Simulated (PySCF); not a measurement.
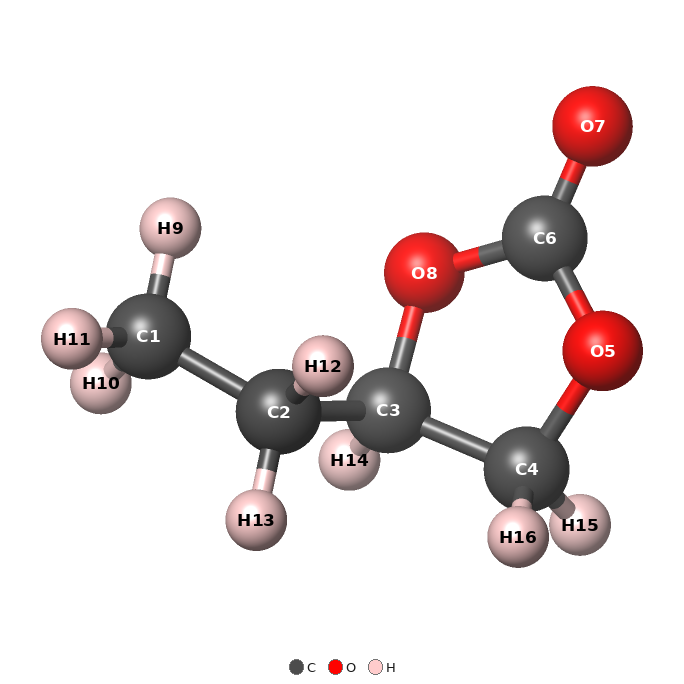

The geometry was computed by an optimisation with PBE0-D3(BJ)/def2-SVP. No frequency run is at hand to confirm it as a minimum. Level of theory: delta-SCF UKS SCAN, pcX-2 on the ionised atom, pcseg-1 elsewhere, spin-free X2C (PySCF 2.14.0).

Give the core-electron binding energies (to vacuum) of C1 1s, C2 1s, C3 1s, C4 1s, O5 1s, C6 1s, O7 1s, O8 1s.

```tsv
atom	level	binding energy (eV)
C1	1s	291.0
C2	1s	291.3
C3	1s	293.0
C4	1s	293.2
O5	1s	539.9
C6	1s	296.0
O7	1s	537.8
O8	1s	539.7
```

Time and hardware: the PySCF run behind this (16 atoms in its input) took 91 s of wall time on one thread (processor not recorded).
